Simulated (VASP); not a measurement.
# XPS shifts in CsAl20, part 2 of 3

Wanted: the chemical shifts that photoemission would resolve in CsAl20.

VASP 6.6.1, plane waves and PAW; the level of theory is named at each step.

So far. Step 2 (Relaxation): The forces on the free atoms are under 0.05 eV/Å, while the fixed ones keep up to 0.43 eV/Å.

### 3. Initial state

Level of this step: PBE; plane waves and PAW (Cs_sv, Al) (VASP).

The cell without a hole gives, with ICORELEVEL = 1, the Kohn-Sham core levels of the initial state.

INCAR

```
SYSTEM = CsAl20
PREC = Normal
ENCUT = 330
EDIFF = 1E-05
NELM = 120
ISMEAR = 0
SIGMA = 0.1
LREAL = Auto
ALGO = Fast
GGA = PE
NBANDS = 55
LORBIT = 11
LWAVE = .FALSE.
LCHARG = .FALSE.
NCORE = 8
ICORELEVEL = 1
ISIF = 0
LVHAR = .TRUE.
```

POSCAR

```
CsAl20
1.0
    8.0800000000      0.0000000000      0.0000000000
    0.0000000000      5.7134227920      0.0000000000
    0.0000000000      0.0000000000     23.2134227920
Cs Al
1 20
Direct
    0.2501614602      0.0000000000      0.6820033651
    0.9886441878      0.0000000000      0.5612238043
    0.5113844418      0.0000000000      0.5612191494
    0.0011485827      0.5000000000      0.5654692701
    0.4988828949      0.5000000000      0.5654637141
    0.2499981422      0.2496120684      0.5084667099
    0.7500000721      0.2555152135      0.5065119806
    0.2499981422      0.7503879316      0.5084667099
    0.7500000721      0.7444847865      0.5065119806
    0.0000000000      0.0000000000      0.4461518450
    0.5000000000      0.0000000000      0.4461518450
    0.0000000000      0.5000000000      0.4461518450
    0.5000000000      0.5000000000      0.4461518450
    0.2500000000      0.2500000000      0.3846203890
    0.7500000000      0.2500000000      0.3846203890
    0.2500000000      0.7500000000      0.3846203890
    0.7500000000      0.7500000000      0.3846203890
    0.0000000000      0.0000000000      0.3230889330
    0.5000000000      0.0000000000      0.3230889330
    0.0000000000      0.5000000000      0.3230889330
    0.5000000000      0.5000000000      0.3230889330
```

KPOINTS

```
Automatic mesh
0
Gamma
3 4 1
0 0 0
```

PAW data sets: Cs_sv and Al (PBE family, release 64).

Command:

```
$ mpirun -np 8 vasp_std
```

Log:

```text
[banner, memory and clock lines left out]
running    8 mpi-ranks, on    1 nodes
 distrk:  each k-point on    8 cores,    1 groups
 distr:  one band on    8 cores,    1 groups

 POSCAR found type information on POSCAR CsAl
 POSCAR found :  2 types and      21 ions
 [... a notice as in an earlier step ...]

 LDA part: xc-table for (Slater+PW92), standard interpolation
 POSCAR, INCAR and KPOINTS ok, starting setup
 FFT: planning ... GRIDC
 FFT: planning ... GRID_SOFT
 FFT: planning ... GRID
 WAVECAR not read
 entering main loop
       N       E                     dE             d eps       ncg     rms          rms(c)
DAV:   1     0.229630206487E+03    0.22963E+03   -0.16340E+04   660   0.621E+02
DAV:   2    -0.506149989116E+02   -0.28025E+03   -0.26681E+03   898   0.138E+02
DAV:   3    -0.760215128333E+02   -0.25407E+02   -0.24955E+02   816   0.392E+01
DAV:   4    -0.768539418197E+02   -0.83243E+00   -0.83062E+00   856   0.896E+00
DAV:   5    -0.769178767476E+02   -0.63935E-01   -0.63929E-01  1025   0.243E+00    0.709E+00
RMM:   6    -0.719959943495E+02    0.49219E+01   -0.85786E+00   701   0.309E+00    0.373E+00
RMM:   7    -0.713467688850E+02    0.64923E+00   -0.15692E+00   834   0.226E+00    0.204E+00
RMM:   8    -0.711322840507E+02    0.21448E+00   -0.81438E-01   897   0.148E+00    0.120E+00
RMM:   9    -0.709527865105E+02    0.17950E+00   -0.31793E-01   990   0.956E-01    0.622E-01
RMM:  10    -0.709182158376E+02    0.34571E-01   -0.10678E-01   942   0.650E-01    0.225E-01
RMM:  11    -0.709110180305E+02    0.71978E-02   -0.55618E-02  1058   0.395E-01    0.212E-01
RMM:  12    -0.709169170911E+02   -0.58991E-02   -0.11466E-02   941   0.229E-01    0.723E-02
RMM:  13    -0.709194227666E+02   -0.25057E-02   -0.67709E-03  1028   0.149E-01    0.521E-02
RMM:  14    -0.709227945456E+02   -0.33718E-02   -0.22455E-03   927   0.977E-02    0.238E-02
RMM:  15    -0.709235813851E+02   -0.78684E-03   -0.83868E-04   937   0.547E-02    0.166E-02
RMM:  16    -0.709240943459E+02   -0.51296E-03   -0.51983E-04   830   0.366E-02    0.855E-03
RMM:  17    -0.709244472550E+02   -0.35291E-03   -0.15874E-04   781   0.213E-02    0.697E-03
RMM:  18    -0.709247357579E+02   -0.28850E-03   -0.83368E-05   724   0.136E-02    0.352E-03
RMM:  19    -0.709249894799E+02   -0.25372E-03   -0.65158E-05   726   0.102E-02    0.219E-03
RMM:  20    -0.709251001104E+02   -0.11063E-03   -0.24494E-05   647   0.679E-03    0.182E-03
RMM:  21    -0.709251431248E+02   -0.43014E-04   -0.67165E-06   569   0.461E-03    0.114E-03
RMM:  22    -0.709251591223E+02   -0.15998E-04   -0.37426E-06   522   0.368E-03    0.787E-04
RMM:  23    -0.709251629849E+02   -0.38626E-05   -0.10034E-06   454   0.293E-03
   1 F= -.70925163E+02 E0= -.70901431E+02  d E =-.474649E-01
```

Elapsed: 13 s, on 8 MPI ranks of Intel Xeon 6975P-C (Granite Rapids), shared host; peak memory 1.1 GiB.

Parts of OUTCAR (step 3):

```text
The static configuration has the point symmetry C_1h.

 Found      6 irreducible k-points:

   k-points           NKPTS =      6   k-points in BZ     NKDIM =      6   number of bands    NBANDS=     55

   NELECT =      69.0000    total number of electrons

 the core state eigenenergies are
   1-  1s -35786.2757  2s  -5609.6659  2p  -5031.0605  3s  -1163.0790  3p   -976.9799
       3d   -704.0793  4s   -216.2188  4p   -156.7412  4d    -70.2187
   2-  1s  -1505.1402  2s   -102.4381  2p    -63.8953
   3-  1s  -1505.1397  2s   -102.4378  2p    -63.8950
   4-  1s  -1505.3731  2s   -102.5830  2p    -64.0448
   5-  1s  -1505.3728  2s   -102.5829  2p    -64.0446
   6-  1s  -1505.2869  2s   -102.5219  2p    -63.9809
   7-  1s  -1505.1386  2s   -102.4208  2p    -63.8774
   8-  1s  -1505.2869  2s   -102.5219  2p    -63.9809
   9-  1s  -1505.1386  2s   -102.4208  2p    -63.8774
  10-  1s  -1505.2096  2s   -102.4745  2p    -63.9315
  11-  1s  -1505.2095  2s   -102.4745  2p    -63.9315
  12-  1s  -1505.2613  2s   -102.5080  2p    -63.9660
  13-  1s  -1505.2613  2s   -102.5080  2p    -63.9660
  14-  1s  -1505.2980  2s   -102.5226  2p    -63.9822
  15-  1s  -1505.2836  2s   -102.5110  2p    -63.9704
  16-  1s  -1505.2980  2s   -102.5226  2p    -63.9822
  17-  1s  -1505.2836  2s   -102.5110  2p    -63.9704
  18-  1s  -1505.5473  2s   -102.7069  2p    -64.1718
  19-  1s  -1505.5473  2s   -102.7070  2p    -64.1719
  20-  1s  -1505.5533  2s   -102.7142  2p    -64.1791
  21-  1s  -1505.5533  2s   -102.7143  2p    -64.1792

 E-fermi :   0.9529

 k-point     1 :       0.0000    0.0000    0.0000
  band No.  band energies     occupation
    ...
     31      -0.1774      2.00000
     32      -0.0630      2.00000
     33       0.0447      2.00000
     34       0.1415      2.00000
     35       0.7674      1.99132
     36       1.1404      0.00802
     37       1.2273      0.00010
     38       1.5092      0.00000
     39       1.5323      0.00000
     40       1.5488      0.00000
    ...

 k-point     2 :       0.3333    0.0000    0.0000
  band No.  band energies     occupation
    ...
     33       0.2800      2.00000
     34       0.6247      2.00000
     35       0.6572      1.99997
     36       0.8260      1.92738
     37       0.9463      1.07487
     38       1.1430      0.00720
     39       1.4067      0.00000
     40       1.6382      0.00000
     41       1.8497      0.00000
     42       1.9886      0.00000
    ...

 POSITION                                       TOTAL-FORCE (eV/Angst)
 -----------------------------------------------------------------------------------
      2.02130      0.00000     15.83163        -0.000742      0.000000      0.018019
      7.98825      0.00000     13.02793        -0.033059      0.000000     -0.030232
      4.13199      0.00000     13.02782         0.032640      0.000000     -0.030947
      0.00928      2.85671     13.12648         0.019574      0.000000      0.032759
      4.03097      2.85671     13.12635        -0.020741      0.000000      0.033387
      2.01998      1.42614     11.80325         0.000412      0.007883     -0.068850
      6.06000      1.45987     11.75788         0.000662      0.011699     -0.080783
      2.01998      4.28728     11.80325         0.000412     -0.007883     -0.068850
      6.06000      4.25356     11.75788         0.000662     -0.011699     -0.080783
      0.00000      0.00000     10.35671        -0.004233      0.000000     -0.396132
      4.04000      0.00000     10.35671         0.004237      0.000000     -0.396439
      0.00000      2.85671     10.35671         0.096693      0.000000     -0.169427
      4.04000      2.85671     10.35671        -0.096756      0.000000     -0.169666
      2.02000      1.42836      8.92836        -0.000005      0.011654     -0.029699
      6.06000      1.42836      8.92836         0.000022     -0.028802     -0.074544
      2.02000      4.28507      8.92836        -0.000005     -0.011654     -0.029699
      6.06000      4.28507      8.92836         0.000022      0.028802     -0.074544
      0.00000      0.00000      7.50000        -0.004019      0.000000      0.399585
      4.04000      0.00000      7.50000         0.004106      0.000000      0.399609
      0.00000      2.85671      7.50000         0.022113      0.000000      0.408591
      4.04000      2.85671      7.50000        -0.021995      0.000000      0.408645
 -----------------------------------------------------------------------------------
    total drift:                               -0.000406      0.000000     -0.012811

  FREE ENERGIE OF THE ION-ELECTRON SYSTEM (eV)
  ---------------------------------------------------
  free  energy   TOTEN  =       -70.9251629849 eV

  energy  without entropy=      -70.8776980924  energy(sigma->0) =      -70.90143054

 total charge
# of ion       s       p       d       tot
------------------------------------------
    1        1.850   4.681   0.043   6.574
    2        0.468   0.326   0.000   0.793
    3        0.468   0.326   0.000   0.793
    4        0.466   0.305   0.000   0.771
    5        0.466   0.305   0.000   0.771
    6        0.432   0.339   0.000   0.772
    7        0.432   0.351   0.000   0.783
    8        0.432   0.339   0.000   0.772
    9        0.432   0.351   0.000   0.783
   10        0.421   0.356   0.000   0.777
   11        0.421   0.356   0.000   0.777
   12        0.422   0.351   0.000   0.773
   13        0.422   0.351   0.000   0.773
   14        0.433   0.336   0.000   0.769
   15        0.432   0.337   0.000   0.770
   16        0.433   0.336   0.000   0.769
   17        0.432   0.337   0.000   0.770
   18        0.476   0.284   0.000   0.760
   19        0.476   0.284   0.000   0.760
   20        0.478   0.283   0.000   0.761
   21        0.478   0.283   0.000   0.761
--------------------------------------------------
tot         10.771  11.215   0.043  22.029

[... 5 parts as in an earlier step ...]

[... 6 further parts left out ...]
```

These are scalar-relativistic Kohn-Sham levels of the ground state, with no core hole, so they are not binding energies.

Numbers from this step:

* free energy (TOTEN): -70.9252 eV
* energy at zero smearing: -70.9014 eV
* Fermi energy: 0.9529 eV

The two shallowest core shells; atoms whose shallowest level rounds to another's at 0.01 eV are left out. Core levels, by row:

| atom | shell | level below the Fermi level (eV) |
| --- | --- | --- |
| Cs1 | 4p | 157.7 |
| Cs1 | 4d | 71.17 |
| Al2 | 2s | 103.4 |
| Al2 | 2p | 64.85 |
| Al4 | 2s | 103.5 |
| Al4 | 2p | 65 |
| Al6 | 2s | 103.5 |
| Al6 | 2p | 64.93 |
| Al7 | 2s | 103.4 |
| Al7 | 2p | 64.83 |
| Al10 | 2s | 103.4 |
| Al10 | 2p | 64.88 |
| Al12 | 2s | 103.5 |
| Al12 | 2p | 64.92 |
| Al14 | 2s | 103.5 |
| Al14 | 2p | 64.94 |
| Al18 | 2s | 103.7 |
| Al18 | 2p | 65.12 |
| Al20 | 2s | 103.7 |
| Al20 | 2p | 65.13 |

### 4. Core hole, atom Al3

This step: final-state core hole with the electron kept at the Fermi level, PBE; plane waves and PAW (Al, Cs_sv, Al) (VASP 6.6.1).

System of this step: CsAl20. The cell holds 21 atoms: 20 Al and 1 Cs. Its edges and angles: a = 8.080 Å, b = 5.713 Å, c = 23.213 Å, α = 90.0°, β = 90.0°, γ = 90.0°. It derives from Al. Adsorbate: added Cs, site longbridge, coverage in monolayers 0.25, cell 2x2, faces one. Vacuum lies along c.

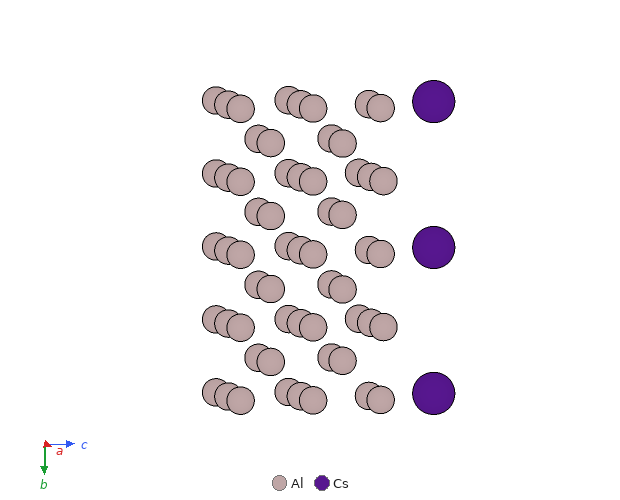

The cell of this step (aluminium light grey, caesium purple). 1×2×1 cells are drawn. Some periodic images of atoms are drawn too.

A core electron of Al3 (2p) is moved to the Fermi level; this atom comes first in POSCAR as a species of its own.

INCAR: that of step 3 with these lines changed.

```diff
@@ -11,3 +11,2 @@
 NBANDS = 55
-LORBIT = 11
 LWAVE = .FALSE.
@@ -15,4 +14,7 @@
 NCORE = 8
-ICORELEVEL = 1
+ICORELEVEL = 2
+CLNT = 1
+CLN = 2
+CLL = 1
+CLZ = 1
 ISIF = 0
-LVHAR = .TRUE.
```

POSCAR: that of step 3 with these lines changed.

```diff
@@ -5,8 +5,8 @@
     0.0000000000      0.0000000000     23.2134227920
-Cs Al
-1 20
+Al Cs Al
+1 1 19
 Direct
+    0.5113844418      0.0000000000      0.5612191494
     0.2501614602      0.0000000000      0.6820033651
     0.9886441878      0.0000000000      0.5612238043
-    0.5113844418      0.0000000000      0.5612191494
     0.0011485827      0.5000000000      0.5654692701
```

KPOINTS is that of step 3.

The projector-augmented-wave data sets are Al, Cs_sv and Al (PBE family, release 64).

Command:

```
$ mpirun -np 8 vasp_std
```

Log:

```text
[banner, memory and clock lines left out]
running    8 mpi-ranks, on    1 nodes
 distrk:  each k-point on    8 cores,    1 groups
 distr:  one band on    8 cores,    1 groups

 POSCAR found type information on POSCAR AlCsAl
 POSCAR found :  3 types and      21 ions
 [... a notice as in an earlier step ...]

 LDA part: xc-table for (Slater+PW92), standard interpolation
 POSCAR, INCAR and KPOINTS ok, starting setup
 FFT: planning ... GRIDC
 FFT: planning ... GRID_SOFT
 FFT: planning ... GRID
 WAVECAR not read
 entering main loop
       N       E                     dE             d eps       ncg     rms          rms(c)
DAV:   1     0.230266002072E+03    0.23027E+03   -0.16892E+04   660   0.637E+02
DAV:   2    -0.599711983240E+02   -0.29024E+03   -0.27621E+03   865   0.142E+02
DAV:   3    -0.873922365691E+02   -0.27421E+02   -0.26905E+02   832   0.414E+01
DAV:   4    -0.883559147269E+02   -0.96368E+00   -0.96155E+00   848   0.957E+00
DAV:   5    -0.884330907278E+02   -0.77176E-01   -0.77169E-01  1073   0.255E+00    0.137E+01
RMM:   6    -0.815366584545E+02    0.68964E+01   -0.13548E+01   749   0.552E+00    0.463E+00
RMM:   7    -0.806550428602E+02    0.88162E+00   -0.32143E+00   806   0.326E+00    0.347E+00
RMM:   8    -0.797413497929E+02    0.91369E+00   -0.10085E+00   842   0.200E+00    0.250E+00
RMM:   9    -0.794128900823E+02    0.32846E+00   -0.87016E-01   908   0.171E+00    0.785E-01
RMM:  10    -0.793628777685E+02    0.50012E-01   -0.33988E-01  1083   0.979E-01    0.470E-01
RMM:  11    -0.793573110233E+02    0.55667E-02   -0.49225E-02   987   0.478E-01    0.282E-01
RMM:  12    -0.793516955347E+02    0.56155E-02   -0.31638E-02  1007   0.346E-01    0.153E-01
RMM:  13    -0.793558253793E+02   -0.41298E-02   -0.14668E-02  1038   0.228E-01    0.794E-02
RMM:  14    -0.793599517710E+02   -0.41264E-02   -0.37628E-03   994   0.138E-01    0.705E-02
RMM:  15    -0.793620582427E+02   -0.21065E-02   -0.21513E-03   997   0.869E-02    0.276E-02
RMM:  16    -0.793628132339E+02   -0.75499E-03   -0.82487E-04   958   0.569E-02    0.300E-02
RMM:  17    -0.793631366117E+02   -0.32338E-03   -0.26518E-04   876   0.334E-02    0.101E-02
RMM:  18    -0.793636016414E+02   -0.46503E-03   -0.18976E-04   782   0.248E-02    0.578E-03
RMM:  19    -0.793638740419E+02   -0.27240E-03   -0.58946E-05   725   0.148E-02    0.482E-03
RMM:  20    -0.793641466477E+02   -0.27261E-03   -0.80218E-05   735   0.125E-02    0.232E-03
RMM:  21    -0.793642294198E+02   -0.82772E-04   -0.22798E-05   689   0.849E-03    0.214E-03
RMM:  22    -0.793642721090E+02   -0.42689E-04   -0.80353E-06   632   0.635E-03    0.133E-03
RMM:  23    -0.793642902163E+02   -0.18107E-04   -0.43578E-06   577   0.509E-03    0.695E-04
RMM:  24    -0.793642950066E+02   -0.47903E-05   -0.16846E-06   536   0.415E-03
   1 F= -.79364295E+02 E0= -.79327864E+02  d E =-.728619E-01
```

It took 13 s on 8 MPI ranks; peak memory 1.1 GiB; 85 s of CPU time.

From OUTCAR (step 4):

```text
The static configuration has the point symmetry C_1h.

 Found      6 irreducible k-points:

   NELECT =      70.0000    total number of electrons

 the core state eigenenergies are
   1-  1s  -1541.7780  2s   -122.4782  2p    -85.0290
   2-  1s -35786.2115  2s  -5609.6017  2p  -5030.9963  3s  -1163.0141  3p   -976.9150
       3d   -704.0145  4s   -216.1527  4p   -156.6750  4d    -70.1522
   3-  1s  -1505.0944  2s   -102.4001  2p    -63.8569
   4-  1s  -1505.4181  2s   -102.6215  2p    -64.0836
   5-  1s  -1505.4860  2s   -102.6617  2p    -64.1258
   6-  1s  -1505.3686  2s   -102.5812  2p    -64.0413
   7-  1s  -1505.2366  2s   -102.4887  2p    -63.9467
   8-  1s  -1505.3686  2s   -102.5812  2p    -64.0413
   9-  1s  -1505.2366  2s   -102.4887  2p    -63.9467
  10-  1s  -1505.2524  2s   -102.4995  2p    -63.9576
  11-  1s  -1505.3789  2s   -102.5965  2p    -64.0557
  12-  1s  -1505.1910  2s   -102.4573  2p    -63.9143
  13-  1s  -1505.2098  2s   -102.4757  2p    -63.9329
  14-  1s  -1505.3244  2s   -102.5462  2p    -64.0059
  15-  1s  -1505.3179  2s   -102.5418  2p    -64.0014
  16-  1s  -1505.3244  2s   -102.5462  2p    -64.0059
  17-  1s  -1505.3179  2s   -102.5418  2p    -64.0014
  18-  1s  -1505.4803  2s   -102.6497  2p    -64.1145
  19-  1s  -1505.6145  2s   -102.7705  2p    -64.2353
  20-  1s  -1505.5173  2s   -102.6850  2p    -64.1498
  21-  1s  -1505.6565  2s   -102.8077  2p    -64.2729

 E-fermi :   0.9093

 k-point     1 :       0.0000    0.0000    0.0000
  band No.  band energies     occupation
    ...
     32      -0.1554      2.00000
     33      -0.1189      2.00000
     34       0.0014      2.00000
     35       0.6958      1.99747
     36       0.8072      1.85135
     37       1.1446      0.00088
     38       1.3975      0.00000
     39       1.5067      0.00000
     40       1.5307      0.00000
     41       1.5488      0.00000
    ...

 k-point     2 :       0.3333    0.0000    0.0000
  band No.  band energies     occupation
    ...
     33       0.1236      2.00000
     34       0.4987      2.00000
     35       0.5869      1.99999
     36       0.8053      1.85875
     37       0.8613      1.50337
     38       1.0038      0.18164
     39       1.2339      0.00000
     40       1.5632      0.00000
     41       1.8318      0.00000
     42       1.9056      0.00000
    ...

 POSITION                                       TOTAL-FORCE (eV/Angst)
 -----------------------------------------------------------------------------------
      4.13199      0.00000     13.02782         0.027817      0.000000     -0.828954
      2.02130      0.00000     15.83163         0.111465      0.000000     -0.081090
      7.98825      0.00000     13.02793        -0.008380      0.000000     -0.052323
      0.00928      2.85671     13.12648         0.028221      0.000000     -0.002935
      4.03097      2.85671     13.12635        -0.037040      0.000000      0.001757
      2.01998      1.42614     11.80325         0.103443     -0.094527      0.011830
      6.06000      1.45987     11.75788        -0.156766     -0.126248      0.063659
      2.01998      4.28728     11.80325         0.103443      0.094527      0.011830
      6.06000      4.25356     11.75788        -0.156766      0.126248      0.063659
      0.00000      0.00000     10.35671         0.015166      0.000000     -0.353995
      4.04000      0.00000     10.35671        -0.003507      0.000000     -0.063251
      0.00000      2.85671     10.35671         0.089862      0.000000     -0.202277
      4.04000      2.85671     10.35671        -0.091382      0.000000     -0.177278
      2.02000      1.42836      8.92836        -0.025822     -0.086939      0.054562
      6.06000      1.42836      8.92836         0.020409     -0.098948      0.013292
      2.02000      4.28507      8.92836        -0.025822      0.086939      0.054562
      6.06000      4.28507      8.92836         0.020409      0.098948      0.013292
      0.00000      0.00000      7.50000         0.025695      0.000000      0.368991
      4.04000      0.00000      7.50000        -0.010739      0.000000      0.392678
      0.00000      2.85671      7.50000        -0.005803      0.000000      0.379403
      4.04000      2.85671      7.50000        -0.023905      0.000000      0.332590
 -----------------------------------------------------------------------------------
    total drift:                               -0.002897      0.000000     -0.009391

  FREE ENERGIE OF THE ION-ELECTRON SYSTEM (eV)
  ---------------------------------------------------
  free  energy   TOTEN  =       -79.3642950066 eV

  energy  without entropy=      -79.2914331166  energy(sigma->0) =      -79.32786406

[... 7 parts as in an earlier step ...]

[... 5 further parts left out ...]
```

This step gave:

| Property | Result |
| --- | --- |
| free energy (TOTEN) | -79.3643 eV |
| energy at zero smearing | -79.3279 eV |
| Fermi energy | 0.9093 eV |

This is the reference for holes on Al.

(Part 2 of 3 ends here.)

[Lines on the potential files, build, host, timing and source positions are cut from VASP's logs without a mark.]

[Logs are printed without paths, hosts, clocks, repeated set-up lines and the standing remarks that a program may print on its own settings, such as how far it seeks lower states.]

[Hosts, paths, dates, database ids (printed as entryN), source tags and the programs' standing remarks are cut or masked in the printed files.]
